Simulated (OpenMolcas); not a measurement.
Run report: Pa²⁺, multiconfigurational calculation (part 2 of 2)

Continued. System: Pa²⁺. Method: state-averaged CASSCF, active space 3 electrons in the shell 5f, basis ANO-RCC-VTZP, DKH2 scalar Hamiltonian, spin-orbit coupling by RASSI with atomic mean-field integrals (OpenMolcas).

### The program's output (extracts), continued
```
--- RASSI ---
SPIN-FREE ENERGIES:
  (Shifted by EMIN (a.u.) =     -27177.0941190250)

 SF State       Relative EMIN(au)   Rel lowest level(eV)    D:o, cm**(-1)      L_eff

     1             0.0000000000        0.0000000000              0.0000         6.0
     2             0.0000000000        0.0000000000              0.0000         6.0
     3             0.0000000000        0.0000000000              0.0000         6.0
     4             0.0000000000        0.0000000000              0.0000         6.0
     5             0.0000000000        0.0000000000              0.0000         6.0
     6             0.0000000000        0.0000000000              0.0000         6.0
     7             0.0000000000        0.0000000000              0.0000         6.0
     8             0.0000000000        0.0000000000              0.0000         6.0
     9             0.0000000000        0.0000000000              0.0000         6.0
    10             0.0000000000        0.0000000000              0.0000         6.0
    11             0.0000000000        0.0000000000              0.0000         6.0
    12             0.0000000000        0.0000000000              0.0000         6.0
    13             0.0000000000        0.0000000000              0.0000         6.0
    14             0.0388779335        1.0579224642           8532.7201         3.0
    15             0.0388779335        1.0579224642           8532.7201         3.0
    16             0.0388779335        1.0579224642           8532.7201         2.4
    17             0.0388779335        1.0579224642           8532.7201         2.6
    18             0.0388779335        1.0579224642           8532.7201         2.8
    19             0.0388779335        1.0579224642           8532.7201         2.6
    20             0.0388779335        1.0579224642           8532.7201         2.9
    21             0.0388779335        1.0579224642           8532.7201         3.0
    36             0.0397850857        1.0826073342           8731.8170         5.0
    37             0.0397850857        1.0826073342           8731.8170         5.0
    38             0.0397850857        1.0826073342           8731.8170         5.0
    39             0.0397850857        1.0826073342           8731.8170         5.0
    40             0.0397850857        1.0826073342           8731.8170         5.0
    41             0.0397850857        1.0826073342           8731.8170         5.0
    42             0.0397850857        1.0826073342           8731.8170         5.0
    43             0.0397850857        1.0826073342           8731.8170         5.0
    44             0.0397850857        1.0826073342           8731.8170         5.0
    45             0.0397850857        1.0826073342           8731.8170         5.0
    46             0.0397850857        1.0826073342           8731.8170         5.0
    47             0.0521954391        1.4203102545          11455.5748         4.0
    48             0.0521954391        1.4203102545          11455.5748         4.0
    49             0.0521954391        1.4203102545          11455.5748         4.0
    50             0.0521954391        1.4203102545          11455.5748         4.0
    51             0.0521954391        1.4203102545          11455.5748         4.0
    52             0.0521954391        1.4203102545          11455.5748         4.0
    53             0.0521954391        1.4203102545          11455.5748         4.0
    54             0.0521954391        1.4203102545          11455.5748         4.0
Eigenvalues of complex Hamiltonian:
   -----------------------------------
  (Shifted by EMIN (a.u.) =     -27177.0941190250)

 SO State       Relative EMIN(au)   Rel lowest level(eV)    D:o, cm**(-1)     J-value

     1            -0.0276058953        0.0000000000              0.0000         4.0
     2            -0.0276058953        0.0000000000              0.0000         4.2
     3            -0.0276058953        0.0000000000              0.0000         3.3
     4            -0.0276058953        0.0000000000              0.0000         2.8
     5            -0.0276058953        0.0000000000              0.0000         3.4
     6            -0.0276058953        0.0000000000              0.0000         3.4
     7            -0.0276058953        0.0000000000              0.0000         3.9
     8            -0.0276058953        0.0000000000              0.0000         3.4
     9            -0.0276058953        0.0000000000              0.0000         3.7
    10            -0.0276058953        0.0000000000              0.0000         3.7
    11            -0.0125499508        0.4096931228           3304.3979         4.1
    12            -0.0125499508        0.4096931228           3304.3979         4.3
    13            -0.0125499508        0.4096931228           3304.3979         4.5
    14            -0.0125499508        0.4096931228           3304.3979         4.9
    15            -0.0125499508        0.4096931228           3304.3979         4.7
    16            -0.0125499508        0.4096931228           3304.3979         5.0
    17            -0.0125499508        0.4096931228           3304.3979         4.3
    18            -0.0125499508        0.4096931228           3304.3979         4.9
    19            -0.0125499508        0.4096931228           3304.3979         2.9
    20            -0.0125499508        0.4096931228           3304.3979         4.1
    21            -0.0125499508        0.4096931228           3304.3979         3.8
    22            -0.0125499508        0.4096931228           3304.3979         4.8
    23             0.0020029801        0.8056985442           6498.3970         5.5
    24             0.0020029801        0.8056985442           6498.3970         5.8
    25             0.0020029801        0.8056985442           6498.3970         5.1
    26             0.0020029801        0.8056985442           6498.3970         4.9
    27             0.0020029801        0.8056985442           6498.3970         5.3
    28             0.0020029801        0.8056985442           6498.3970         4.4
    29             0.0020029801        0.8056985442           6498.3970         5.8
    30             0.0020029801        0.8056985442           6498.3970         5.1
    31             0.0020029801        0.8056985442           6498.3970         5.8
    32             0.0020029801        0.8056985442           6498.3970         5.2
    33             0.0020029801        0.8056985442           6498.3970         5.1
    34             0.0020029801        0.8056985442           6498.3970         5.4
    35             0.0020029801        0.8056985442           6498.3970         5.0
    36             0.0020029801        0.8056985442           6498.3970         4.5
    37             0.0158583500        1.1827223665           9539.2992         4.8
    38             0.0158583500        1.1827223665           9539.2992         7.1
    39             0.0158583500        1.1827223665           9539.2992         6.6
    40             0.0158583500        1.1827223665           9539.2992         3.4
    41             0.0158583500        1.1827223665           9539.2992         6.2
Weights of the five most important spin-orbit-free states for each spin-orbit state.

 SO State  Total energy (au)           Spin-free states, spin, and weights
 -------------------------------------------------------------------------------------------------------
    1        -0.027606      13 1.5  0.2458    9 1.5  0.1507   11 1.5  0.1261   10 1.5  0.0805   12 1.5  0.0694
    2        -0.027606      13 1.5  0.1524   12 1.5  0.1493   11 1.5  0.1445    7 1.5  0.0799    9 1.5  0.0578
    3        -0.027606       2 1.5  0.1470    8 1.5  0.1123   10 1.5  0.0994   12 1.5  0.0907    9 1.5  0.0904
    4        -0.027606       4 1.5  0.1691    3 1.5  0.1443    8 1.5  0.1057    5 1.5  0.0872    2 1.5  0.0857
    5        -0.027606       1 1.5  0.1790    4 1.5  0.1513    8 1.5  0.0961    2 1.5  0.0907    6 1.5  0.0755
    6        -0.027606       1 1.5  0.1524    8 1.5  0.1235   10 1.5  0.1157    5 1.5  0.1002    4 1.5  0.0914
    7        -0.027606      12 1.5  0.1616    7 1.5  0.1258    2 1.5  0.1021   11 1.5  0.0882    9 1.5  0.0787
    8        -0.027606       3 1.5  0.1280    7 1.5  0.1162    6 1.5  0.1140   10 1.5  0.0920    1 1.5  0.0878
    9        -0.027606       9 1.5  0.1430   13 1.5  0.1320    7 1.5  0.1098    6 1.5  0.0948    2 1.5  0.0755
   10        -0.027606       3 1.5  0.1807    5 1.5  0.1494   10 1.5  0.1130    6 1.5  0.1030    7 1.5  0.0959
   11        -0.012550       5 1.5  0.1074   10 1.5  0.0994   12 1.5  0.0984    8 1.5  0.0902    3 1.5  0.0867
   12        -0.012550      10 1.5  0.1713    7 1.5  0.1001    2 1.5  0.0929   12 1.5  0.0917    3 1.5  0.0770
```

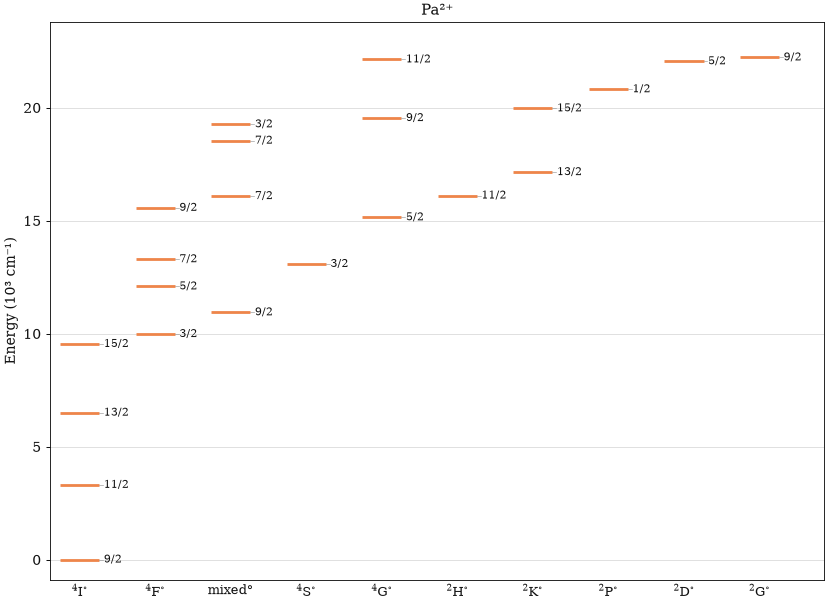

Level diagram of Pa III (Pa²⁺). The lowest level is 5f³ ⁴I°₉/₂. The first excited level, 5f³ ⁴I°₁₁/₂, lies at 3,300 cm⁻¹. The ground term spreads over 9,540 cm⁻¹ in the order J = 9/2, 11/2, 13/2, 15/2, a normal multiplet. All levels drawn have odd parity, so no electric dipole line joins them. The leading LS term holds 76 % of a level on average, 91 % of the ground level. The ground level has g = 0.745. Spin-orbit coupling puts the ground level 6,060 cm⁻¹ below the lowest spin-free term.

```tsv
Configuration	Level	E (cm⁻¹)
5f³	⁴I°₉/₂	0
5f³	⁴I°₁₁/₂	3,304
5f³	⁴I°₁₃/₂	6,498
5f³	⁴I°₁₅/₂	9,539
5f³	⁴F°₃/₂	9,978
5f³	J = 9/2 (odd, mixed)	10,940
5f³	⁴F°₅/₂	12,090
5f³	⁴S°₃/₂	13,080
5f³	⁴F°₇/₂	13,290
5f³	⁴G°₅/₂	15,140
5f³	⁴F°₉/₂	15,560
5f³	J = 7/2 (odd, mixed)	16,080
5f³	²H°₁₁/₂	16,110
5f³	²K°₁₃/₂	17,140
5f³	J = 7/2 (odd, mixed)	18,530
5f³	J = 3/2 (odd, mixed)	19,260
5f³	⁴G°₉/₂	19,530
5f³	²K°₁₅/₂	19,960
```

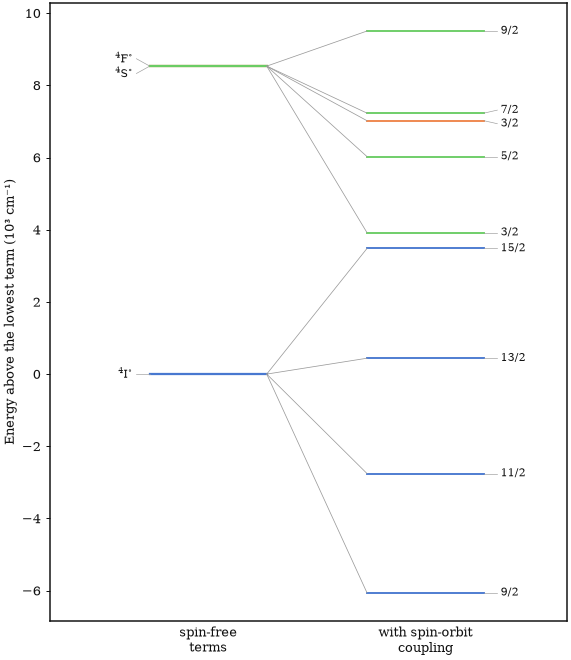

Terms of Pa²⁺ (protactinium, Z = 91) without and with spin-orbit coupling; numbers at the right are J. ⁴I° (at 0) splits over 9,540 cm⁻¹ into J = 9/2, 11/2, 13/2, 15/2 from the bottom up (normal); ⁴S° (at 8,530 cm⁻¹) gives the one level J = 3/2; ⁴F° (at 8,530 cm⁻¹) splits over 5,590 cm⁻¹ into J = 3/2, 5/2, 7/2, 9/2 from the bottom up (normal). The ground level lies 6,060 cm⁻¹ below the lowest term.

### Key numbers

- outcome: converged
- lowest level: 5f³ ⁴I°₉/₂
- first excited level: 5f³ ⁴I°₁₁/₂, 3,304 cm⁻¹
- energy of the lowest spin-free term: −27177.09412 hartree
- energy of the lowest spin-orbit level: −27177.12172 hartree
- largest spread among components of a term: 0.0 cm⁻¹
- hardware: 1 CPU thread, shared host
- wall time: 50 s

### Notes

Without dynamic correlation the splittings between terms come out too large, often by 20 to 50 %. Limits: listed ground configuration lies outside the active space; only configurations of the active space are included; levels of higher terms that fall inside the range are not drawn; some levels are strong mixtures of terms (leading term under 70 %).
